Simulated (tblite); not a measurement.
# Run report: C₆H₁₀GeN₂, geometry relaxation

C₆H₁₀GeN₂, computed with GFN2-xTB geometry optimisation, gas phase (tblite 0.8.0).

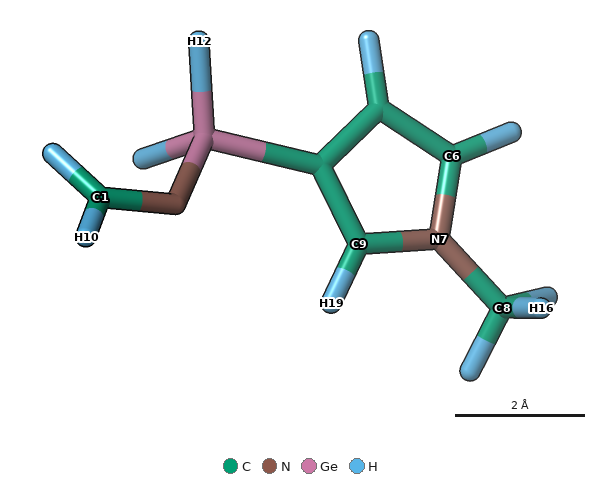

Fig. 1: The input geometry (stick view, seen at a tilt; atoms are numbered from 1 in the order of the input). Sticks mark near contacts. Bond lengths as drawn: C–C 1.37 to 1.39 Å, C–Ge 1.92 Å, C–H 1.08 to 1.12 Å, C–N 1.29 to 1.46 Å, Ge–H 1.54 Å and Ge–N 1.85 Å.

Input
```
{"job": {"xc": "GFN2-xTB", "basis": "xTB", "kind": "relax"}, "charge": 0, "multiplicity": 1}
C      4.066800     0.846200    -0.420200
N      2.799400     0.723400    -0.191800
Ge     1.874500    -0.769400    -0.769000
C      0.028900    -0.605500    -0.248600
C     -0.815600    -1.656500     0.096700
C     -2.047500    -1.082500     0.354500
N     -1.971400     0.255200     0.173300
C     -3.035500     1.214900     0.431300
C     -0.703600     0.546300    -0.179100
H      4.579800     1.726500    -0.058300
H      4.602600     0.090200    -0.975100
H      2.474200    -2.049300    -0.148200
H      1.941900    -0.847700    -2.307700
H     -0.560500    -2.707200     0.131500
H     -2.936700    -1.604200     0.669100
H     -3.011700     1.535500     1.500500
H     -2.920800     2.101100    -0.226800
H     -4.029900     0.740200     0.217000
H     -0.344400     1.551900    -0.376100
```

The first line tells a small driver script what to run in tblite; the rest is the geometry in Å.

Launched with:
```bash
OMP_NUM_THREADS=1 python <driver script> task.json out
```

What the program printed
```
step      E/eV     max force
  0    -698.22547    2.782
  1    -698.30173    2.647
  2    -698.36143    0.350
  3    -698.37749    0.300
  4    -698.39692    0.209
  5    -698.40354    0.201
  6    -698.41258    0.263
  7    -698.41811    0.273
  8    -698.42318    0.201
  9    -698.42622    0.175
 10    -698.42815    0.090
 11    -698.42942    0.083
 12    -698.43067    0.072
 13    -698.43183    0.092
 14    -698.43272    0.093
 15    -698.43340    0.078
 16    -698.43402    0.058
 17    -698.43464    0.058
 18    -698.43516    0.063
 19    -698.43556    0.068
 20    -698.43591    0.062
 21    -698.43630    0.049
 22    -698.43674    0.054
 23    -698.43720    0.072
 24    -698.43768    0.089
 25    -698.43815    0.085
 26    -698.43863    0.070
 27    -698.43915    0.071
 28    -698.43976    0.095
 29    -698.44039    0.101
 30    -698.44085    0.067
 31    -698.44108    0.032
 32    -698.44108    0.032
 33    -698.44115    0.027
 34    -698.44144    0.061
 35    -698.44158    0.056
 36    -698.44185    0.073
 37    -698.44226    0.062
 38    -698.44248    0.041
 39    -698.44274    0.043
 40    -698.44296    0.045
 41    -698.44319    0.043
 42    -698.44342    0.035
 43    -698.44368    0.044
 44    -698.44399    0.050
 45    -698.44433    0.053
 46    -698.44470    0.045
 47    -698.44514    0.073
 48    -698.44574    0.100
 49    -698.44651    0.107
 50    -698.44733    0.089
 51    -698.44811    0.076
 52    -698.44885    0.089
 53    -698.44973    0.129
 54    -698.45092    0.155
 55    -698.45230    0.144
 56    -698.45375    0.091
 57    -698.45530    0.107
 58    -698.45669    0.104
 59    -698.45651    0.231
 60    -698.45891    0.148
 61    -698.46018    0.107
 62    -698.46503    0.181
 63    -698.46711    0.212
 64    -698.47104    0.230
 65    -698.47380    0.183
 66    -698.47736    0.366
 67    -698.48041    0.164
 68    -698.48484    0.172
 69    -698.48850    0.212
 70    -698.49143    0.253
 71    -698.49558    0.221
 72    -698.49936    0.140
 73    -698.50332    0.114
 74    -698.50632    0.260
 75    -698.50311    0.708
 76    -698.51114    0.125
 77    -698.51286    0.120
 78    -698.51608    0.153
 79    -698.51753    0.172
 80    -698.51919    0.130
 81    -698.52009    0.074
 82    -698.52073    0.081
 83    -698.52145    0.083
 84    -698.52244    0.078
 85    -698.52356    0.081
 86    -698.52456    0.082
 87    -698.52534    0.055
 88    -698.52582    0.062
 89    -698.52620    0.042
 90    -698.52658    0.053
 91    -698.52710    0.046
 92    -698.52777    0.063
 93    -698.52816    0.053
 94    -698.52848    0.051
 95    -698.52877    0.042
 96    -698.52905    0.056
 97    -698.52933    0.043
 98    -698.52961    0.042
 99    -698.52992    0.063
100    -698.53018    0.046
101    -698.53035    0.050
102    -698.53046    0.028
103    -698.53056    0.033
104    -698.53066    0.035
105    -698.53078    0.039
106    -698.53092    0.038
107    -698.53109    0.034
108    -698.53127    0.033
109    -698.53144    0.028
110    -698.53159    0.032
111    -698.53173    0.034
112    -698.53185    0.027
113    -698.53195    0.022
114    -698.53202    0.019
115    -698.53207    0.020
116    -698.53210    0.013
117    -698.53213    0.012
118    -698.53215    0.013
119    -698.53219    0.021
120    -698.53224    0.025
121    -698.53228    0.019
122    -698.53230    0.009
123    -698.53232    0.009
124    -698.53233    0.011
125    -698.53235    0.011
126    -698.53237    0.009
127    -698.53238    0.006
128    -698.53238    0.007
129    -698.53239    0.005
130    -698.53239    0.005
131    -698.53240    0.007
132    -698.53240    0.009
133    -698.53241    0.007
134    -698.53241    0.005
135    -698.53242    0.004
136    -698.53242    0.006
137    -698.53242    0.007
138    -698.53243    0.005
139    -698.53243    0.003
```

Trajectory as extended XYZ (Å, eV, eV/Å), 12 frames, from step=0 to step=139
```
19
Properties=species:S:1:pos:R:3:forces:R:3 step=0 energy=-698.22547
C     4.0668    0.8462   -0.4202   -2.7340  -0.3130   0.4070
N     2.7994    0.7234   -0.1918    2.3810   0.4140  -0.3150
Ge    1.8745   -0.7694   -0.7690   -0.2160  -0.3960  -0.1940
C     0.0289   -0.6055   -0.2486    1.0160   0.1940  -0.1610
C    -0.8156   -1.6565    0.0967   -1.1630  -0.1880   0.2530
C    -2.0475   -1.0825    0.3545    0.1930  -1.0910   0.0980
N    -1.9714    0.2552    0.1733   -0.5630   0.4510   0.2130
C    -3.0355    1.2149    0.4313   -0.2350  -0.2820  -0.0440
C    -0.7036    0.5463   -0.1791    0.2860   0.9110  -0.2220
H     4.5798    1.7265   -0.0583    0.0770  -0.0040  -0.0170
H     4.6026    0.0902   -0.9751    0.4960   0.0370  -0.0650
H     2.4742   -2.0493   -0.1482   -0.0720   0.3280  -0.3080
H     1.9419   -0.8477   -2.3077    0.2070  -0.0960   0.3390
H    -0.5605   -2.7072    0.1315   -0.1260   0.3100   0.0340
H    -2.9367   -1.6042    0.6691   -0.0500   0.3190  -0.0670
H    -3.0117    1.5355    1.5005   -0.0560  -0.1450  -0.7150
H    -2.9208    2.1011   -0.2268    0.0050  -0.5310   0.4350
H    -4.0299    0.7402    0.2170    0.8650   0.3880   0.2190
H    -0.3444    1.5519   -0.3761   -0.3090  -0.3060   0.1100
19
Properties=species:S:1:pos:R:3:forces:R:3 step=12 energy=-698.43067
C     4.0519    0.8398   -0.4265   -0.0080   0.0180  -0.0010
N     2.8258    0.7056   -0.2144   -0.0210  -0.0570  -0.0340
Ge    1.8632   -0.7857   -0.7893   -0.0100   0.0370   0.0200
C     0.0294   -0.5967   -0.2402    0.0470  -0.0150  -0.0200
C    -0.8499   -1.6517    0.1055    0.0030   0.0030  -0.0130
C    -2.0677   -1.0935    0.3681   -0.0030  -0.0430   0.0200
N    -1.9774    0.2513    0.1946    0.0370  -0.0180   0.0050
C    -3.0284    1.1954    0.4345    0.0120  -0.0190  -0.0040
C    -0.7129    0.5589   -0.1703    0.0590  -0.0070  -0.0190
H     4.5574    1.7299   -0.0561    0.0130   0.0080  -0.0040
H     4.6844    0.1265   -0.9680    0.0320   0.0550   0.0330
H     2.4877   -2.0299   -0.2154    0.0100  -0.0530   0.0040
H     2.0240   -0.8906   -2.2870    0.0170  -0.0240  -0.0460
H    -0.5910   -2.6938    0.1471   -0.0430   0.0520   0.0050
H    -2.9936   -1.5473    0.6621   -0.0250  -0.0330   0.0160
H    -3.0166    1.5286    1.4758   -0.0400   0.0380   0.0190
H    -2.8936    2.0597   -0.2140   -0.0410   0.0400   0.0050
H    -3.9901    0.7309    0.2231   -0.0540   0.0300   0.0020
H    -0.4123    1.5719   -0.3569    0.0170  -0.0110   0.0120
19
Properties=species:S:1:pos:R:3:forces:R:3 step=25 energy=-698.43815
C     4.0556    0.8562   -0.4235   -0.0470   0.0110   0.0080
N     2.8303    0.6752   -0.2443   -0.0140   0.0260   0.0110
Ge    1.8641   -0.8096   -0.8055    0.0450  -0.0600  -0.0410
C     0.0302   -0.6040   -0.2512    0.0120   0.0020   0.0040
C    -0.8567   -1.6511    0.0988   -0.0040  -0.0070   0.0010
C    -2.0685   -1.0883    0.3754    0.0050   0.0230   0.0080
N    -1.9707    0.2587    0.2068    0.0010   0.0120   0.0050
C    -3.0290    1.2019    0.4384    0.0130  -0.0050   0.0000
C    -0.7037    0.5566   -0.1686   -0.0060  -0.0010   0.0080
H     4.5114    1.7697   -0.0427    0.0090  -0.0090  -0.0110
H     4.7374    0.1715   -0.9408   -0.0040   0.0220   0.0230
H     2.4746   -2.0655   -0.2319   -0.0130  -0.0080   0.0150
H     2.0346   -0.9338   -2.3045   -0.0250  -0.0010  -0.0060
H    -0.6146   -2.6950    0.1411    0.0170  -0.0260  -0.0120
H    -2.9898   -1.5481    0.6794    0.0020   0.0370  -0.0090
H    -3.0358    1.5424    1.4785    0.0210  -0.0090   0.0030
H    -2.9027    2.0700   -0.2084    0.0140  -0.0080  -0.0030
H    -3.9909    0.7366    0.2223    0.0050   0.0010  -0.0080
H    -0.3858    1.5660   -0.3464   -0.0320   0.0000   0.0020
19
Properties=species:S:1:pos:R:3:forces:R:3 step=37 energy=-698.44226
C     4.0330    0.8727   -0.4147   -0.0620  -0.0020  -0.0040
N     2.8079    0.6651   -0.2664    0.0200   0.0310   0.0130
Ge    1.8651   -0.8347   -0.8193   -0.0140  -0.0080  -0.0080
C     0.0358   -0.6107   -0.2577    0.0060  -0.0220   0.0060
C    -0.8546   -1.6549    0.0952   -0.0070   0.0040  -0.0140
C    -2.0618   -1.0851    0.3788    0.0040   0.0070   0.0030
N    -1.9568    0.2613    0.2128   -0.0060   0.0060   0.0000
C    -3.0124    1.2070    0.4415   -0.0180   0.0140   0.0070
C    -0.6911    0.5544   -0.1691    0.0060  -0.0230   0.0080
H     4.4585    1.8012   -0.0350    0.0020  -0.0050  -0.0090
H     4.7434    0.1982   -0.9049    0.0120   0.0090   0.0210
H     2.4636   -2.0906   -0.2362    0.0140  -0.0080   0.0150
H     2.0196   -0.9681   -2.3167   -0.0010  -0.0010  -0.0290
H    -0.6168   -2.7015    0.1286    0.0010   0.0240   0.0000
H    -2.9869   -1.5361    0.6839    0.0040   0.0160  -0.0010
H    -3.0249    1.5471    1.4819    0.0310  -0.0120  -0.0010
H    -2.8817    2.0755   -0.2042    0.0140  -0.0140   0.0020
H    -3.9745    0.7437    0.2209    0.0040   0.0080  -0.0100
H    -0.3750    1.5647   -0.3467   -0.0080  -0.0230   0.0000
19
Properties=species:S:1:pos:R:3:forces:R:3 step=50 energy=-698.44733
C     3.9723    0.8978   -0.3981    0.0180   0.0090  -0.0240
N     2.7404    0.7026   -0.3059   -0.0440  -0.0370  -0.0290
Ge    1.8578   -0.8483   -0.8383    0.0730   0.0320   0.0290
C     0.0322   -0.6547   -0.2685   -0.0030   0.0260  -0.0090
C    -0.8701   -1.6841    0.0916   -0.0150   0.0070  -0.0170
C    -2.0695   -1.0952    0.3727   -0.0190   0.0060   0.0100
N    -1.9463    0.2475    0.1967    0.0070   0.0040   0.0200
C    -2.9686    1.2223    0.4483    0.0050  -0.0060   0.0040
C    -0.6782    0.5205   -0.1853   -0.0070   0.0070   0.0100
H     4.3837    1.8465   -0.0512    0.0000  -0.0440  -0.0230
H     4.6992    0.1882   -0.8119    0.0200   0.0640   0.0580
H     2.5223   -2.0637   -0.2371   -0.0040  -0.0180  -0.0110
H     2.0201   -0.9826   -2.3351   -0.0120  -0.0090  -0.0040
H    -0.6380   -2.7307    0.1342   -0.0330  -0.0130  -0.0040
H    -3.0044   -1.5213    0.6807   -0.0040  -0.0450   0.0100
H    -2.9520    1.5430    1.4938   -0.0070   0.0200   0.0220
H    -2.8071    2.0927   -0.1863   -0.0100   0.0200   0.0000
H    -3.9496    0.8011    0.2311   -0.0130  -0.0170  -0.0130
H    -0.3540    1.5278   -0.3587    0.0470  -0.0050  -0.0300
19
Properties=species:S:1:pos:R:3:forces:R:3 step=63 energy=-698.46711
C     3.8374    0.9879   -0.3510   -0.0970  -0.0500  -0.0350
N     2.6193    0.7398   -0.5057    0.1320   0.0600  -0.0100
Ge    1.8675   -0.9061   -0.8898   -0.1710  -0.1070  -0.0660
C     0.0257   -0.7743   -0.3071   -0.0040   0.0460  -0.0040
C    -0.9290   -1.7546    0.0640    0.0730   0.0260  -0.0090
C    -2.0879   -1.0982    0.3723    0.0320  -0.0590  -0.0120
N    -1.8992    0.2386    0.1988    0.0200  -0.0370  -0.0090
C    -2.8601    1.2688    0.4845    0.0050  -0.0290  -0.0060
C    -0.6247    0.4351   -0.2107    0.0040   0.0320  -0.0040
H     4.1508    2.0135   -0.1468   -0.0240  -0.0810  -0.0240
H     4.6463    0.2479   -0.4100   -0.0270   0.0860   0.0780
H     2.6511   -2.0446   -0.2660   -0.0260  -0.0030  -0.0380
H     1.9779   -1.0609   -2.3935    0.0120  -0.0150   0.0870
H    -0.7791   -2.8187    0.0926    0.0340   0.0710   0.0070
H    -3.0304   -1.4959    0.6964   -0.0210   0.0460   0.0070
H    -2.8235    1.5549    1.5420    0.0080  -0.0030  -0.0610
H    -2.6471    2.1487   -0.1245    0.0020  -0.0420   0.0400
H    -3.8690    0.9185    0.2580    0.0580  -0.0140  -0.0040
H    -0.2359    1.4089   -0.4308   -0.0090   0.0720   0.0620
19
Properties=species:S:1:pos:R:3:forces:R:3 step=75 energy=-698.50311
C     3.7598    1.0214   -0.3233    0.1870   0.0840   0.0560
N     2.6486    0.6579   -0.7427   -0.6540  -0.1530  -0.2250
Ge    1.8648   -0.9889   -0.9610    0.0310   0.0670   0.0440
C     0.0551   -0.7488   -0.3267   -0.0430   0.0080   0.0490
C    -0.9030   -1.7287    0.0279    0.0200  -0.0470   0.0880
C    -2.0579   -1.0828    0.3693    0.0640   0.0370   0.0030
N    -1.8549    0.2576    0.2311    0.0290  -0.0220  -0.0150
C    -2.8260    1.2818    0.5044    0.0510  -0.1350  -0.0330
C    -0.5815    0.4629   -0.1817   -0.0020   0.0190  -0.0110
H     3.9821    2.0865   -0.2905    0.1180   0.0230   0.0160
H     4.5423    0.3457    0.0132    0.2520  -0.0390   0.1630
H     2.6015   -2.1629   -0.3279   -0.0530   0.0600  -0.0020
H     1.9264   -1.1868   -2.4491   -0.0090  -0.0160  -0.0550
H    -0.7413   -2.7876    0.0541    0.0100  -0.0720  -0.0520
H    -2.9988   -1.4844    0.7078    0.1160   0.1170  -0.0800
H    -2.8145    1.5489    1.5673   -0.0180   0.0730  -0.0960
H    -2.6086    2.1630   -0.1032   -0.0240  -0.0510   0.1300
H    -3.8168    0.9061    0.2469   -0.0370   0.0730   0.0280
H    -0.1868    1.4483   -0.3430   -0.0420  -0.0270  -0.0080
19
Properties=species:S:1:pos:R:3:forces:R:3 step=88 energy=-698.52582
C     3.6806    1.0367   -0.3055   -0.0250   0.0000  -0.0430
N     2.6275    0.6524   -0.8573    0.0600  -0.0090   0.0120
Ge    1.8574   -1.0005   -1.0025    0.0150  -0.0350  -0.0040
C     0.0718   -0.7601   -0.3249    0.0020  -0.0110  -0.0380
C    -0.8832   -1.7408    0.0316   -0.0050  -0.0030  -0.0170
C    -2.0318   -1.0851    0.3724   -0.0050   0.0070  -0.0200
N    -1.8263    0.2532    0.2362    0.0040   0.0070  -0.0050
C    -2.7853    1.2821    0.5186   -0.0110   0.0020   0.0090
C    -0.5555    0.4544   -0.1805    0.0100  -0.0050  -0.0130
H     3.9411    2.0940   -0.3489    0.0250   0.0010   0.0240
H     4.3953    0.3990    0.2272   -0.0380   0.0040   0.0010
H     2.5867   -2.1504   -0.3305    0.0310   0.0160   0.0020
H     1.8866   -1.2475   -2.4871    0.0080  -0.0010   0.0140
H    -0.7258   -2.8020    0.0244   -0.0190  -0.0080   0.0170
H    -2.9837   -1.4702    0.6845    0.0060   0.0070   0.0240
H    -2.7731    1.5495    1.5795   -0.0120   0.0070   0.0100
H    -2.5510    2.1705   -0.0673    0.0010   0.0000   0.0100
H    -3.7868    0.9405    0.2567   -0.0110  -0.0050   0.0070
H    -0.1545    1.4337   -0.3539   -0.0370   0.0250   0.0100
19
Properties=species:S:1:pos:R:3:forces:R:3 step=101 energy=-698.53035
C     3.6426    1.0397   -0.2967    0.0390  -0.0020   0.0000
N     2.6490    0.6414   -0.9395   -0.0450   0.0160  -0.0140
Ge    1.8633   -1.0100   -1.0302   -0.0060  -0.0030  -0.0080
C     0.0728   -0.7608   -0.3562    0.0010   0.0010  -0.0020
C    -0.8806   -1.7394    0.0144    0.0010  -0.0010  -0.0170
C    -2.0229   -1.0818    0.3721    0.0040   0.0030  -0.0060
N    -1.8163    0.2558    0.2357   -0.0020   0.0060   0.0020
C    -2.7702    1.2850    0.5357   -0.0100   0.0080   0.0070
C    -0.5508    0.4552   -0.1990    0.0000   0.0000   0.0050
H     3.9418    2.0852   -0.3702   -0.0060  -0.0030   0.0050
H     4.2710    0.4189    0.3511    0.0050  -0.0040   0.0100
H     2.6222   -2.1179   -0.3233   -0.0080  -0.0070   0.0200
H     1.8907   -1.3048   -2.5045    0.0110  -0.0060  -0.0010
H    -0.7325   -2.8020    0.0097    0.0130  -0.0020  -0.0020
H    -2.9681   -1.4661    0.7049    0.0050   0.0100   0.0070
H    -2.7569    1.5373    1.6005    0.0020  -0.0050   0.0080
H    -2.5321    2.1812   -0.0364   -0.0020  -0.0010   0.0040
H    -3.7743    0.9525    0.2710   -0.0030  -0.0050   0.0000
H    -0.1587    1.4397   -0.3663    0.0010  -0.0050  -0.0180
19
Properties=species:S:1:pos:R:3:forces:R:3 step=113 energy=-698.53195
C     3.6453    1.0315   -0.2975    0.0050   0.0030  -0.0210
N     2.6472    0.6504   -0.9451    0.0080  -0.0110   0.0070
Ge    1.8645   -1.0052   -1.0334   -0.0110   0.0060   0.0070
C     0.0670   -0.7522   -0.3818   -0.0130   0.0100   0.0040
C    -0.8793   -1.7323    0.0014    0.0010  -0.0110   0.0010
C    -2.0184   -1.0771    0.3730    0.0010   0.0000   0.0030
N    -1.8170    0.2609    0.2322   -0.0050  -0.0010  -0.0010
C    -2.7770    1.2811    0.5457    0.0050   0.0010   0.0000
C    -0.5572    0.4626   -0.2185   -0.0110   0.0110   0.0000
H     3.9596    2.0724   -0.3657   -0.0050   0.0100   0.0060
H     4.2617    0.3989    0.3500    0.0070  -0.0050   0.0100
H     2.6087   -2.0983   -0.2876    0.0000   0.0000   0.0050
H     1.9260   -1.3268   -2.5003    0.0000  -0.0050  -0.0100
H    -0.7244   -2.7937   -0.0038   -0.0030  -0.0130   0.0030
H    -2.9578   -1.4584    0.7254    0.0120  -0.0100  -0.0090
H    -2.7625    1.5223    1.6132    0.0070  -0.0060   0.0000
H    -2.5482    2.1847   -0.0179    0.0020   0.0050   0.0000
H    -3.7794    0.9423    0.2810    0.0060   0.0060   0.0010
H    -0.1686    1.4461   -0.3979   -0.0050   0.0110  -0.0060
19
Properties=species:S:1:pos:R:3:forces:R:3 step=126 energy=-698.53237
C     3.6515    1.0291   -0.2984    0.0070  -0.0040   0.0040
N     2.6525    0.6484   -0.9446   -0.0020   0.0030   0.0010
Ge    1.8636   -1.0038   -1.0332    0.0030   0.0040   0.0040
C     0.0639   -0.7463   -0.3889    0.0010  -0.0020  -0.0030
C    -0.8772   -1.7298   -0.0011    0.0010  -0.0020  -0.0010
C    -2.0178   -1.0781    0.3716   -0.0010  -0.0030   0.0010
N    -1.8226    0.2603    0.2269    0.0020  -0.0010   0.0000
C    -2.7788    1.2809    0.5494    0.0000  -0.0010  -0.0010
C    -0.5650    0.4662   -0.2274    0.0040   0.0030  -0.0040
H     3.9623    2.0718   -0.3612   -0.0010  -0.0030  -0.0030
H     4.2703    0.3952    0.3469   -0.0040   0.0060  -0.0020
H     2.5996   -2.0934   -0.2738   -0.0010  -0.0040  -0.0030
H     1.9341   -1.3353   -2.4984   -0.0020   0.0000   0.0030
H    -0.7191   -2.7909   -0.0040    0.0010  -0.0040   0.0010
H    -2.9538   -1.4654    0.7256   -0.0060  -0.0010   0.0000
H    -2.7591    1.5148    1.6184    0.0020  -0.0010   0.0000
H    -2.5483    2.1869   -0.0097   -0.0020   0.0020   0.0040
H    -3.7831    0.9475    0.2863   -0.0030   0.0020  -0.0010
H    -0.1829    1.4514   -0.4118    0.0020   0.0050  -0.0030
19
Properties=species:S:1:pos:R:3:forces:R:3 step=139 energy=-698.53243
C     3.6526    1.0299   -0.2980    0.0000   0.0000  -0.0010
N     2.6544    0.6474   -0.9445    0.0020  -0.0010  -0.0010
Ge    1.8642   -1.0042   -1.0314    0.0000   0.0000  -0.0010
C     0.0637   -0.7457   -0.3904   -0.0010  -0.0010   0.0000
C    -0.8767   -1.7294   -0.0014   -0.0020  -0.0010   0.0000
C    -2.0180   -1.0781    0.3703    0.0000   0.0010   0.0010
N    -1.8235    0.2604    0.2239    0.0000   0.0000   0.0010
C    -2.7787    1.2805    0.5508   -0.0010  -0.0010   0.0000
C    -0.5659    0.4668   -0.2308    0.0000   0.0000   0.0000
H     3.9650    2.0717   -0.3662   -0.0020   0.0000  -0.0010
H     4.2688    0.3992    0.3523    0.0000   0.0000   0.0000
H     2.5969   -2.0970   -0.2733    0.0000   0.0000   0.0010
H     1.9337   -1.3364   -2.4964    0.0020   0.0020   0.0000
H    -0.7179   -2.7905   -0.0032    0.0010   0.0000   0.0010
H    -2.9540   -1.4654    0.7247    0.0000   0.0010  -0.0010
H    -2.7577    1.5097    1.6208   -0.0010   0.0000   0.0000
H    -2.5484    2.1892   -0.0042    0.0010  -0.0010   0.0010
H    -3.7836    0.9489    0.2871   -0.0020   0.0020   0.0000
H    -0.1850    1.4522   -0.4173    0.0010  -0.0010   0.0010
```

Results in brief

```json
{"quantity": "outcome", "value": "converged"}
{"quantity": "total energy", "value": "−698.5324 eV"}
{"quantity": "hardware", "value": "1 CPU thread, shared host"}
{"quantity": "wall time", "value": "1.3 s"}
{"quantity": "peak memory", "value": "0.19 GiB"}
```

Hardware: one thread of Intel Xeon at 2.6 GHz. The machine was shared with other jobs.
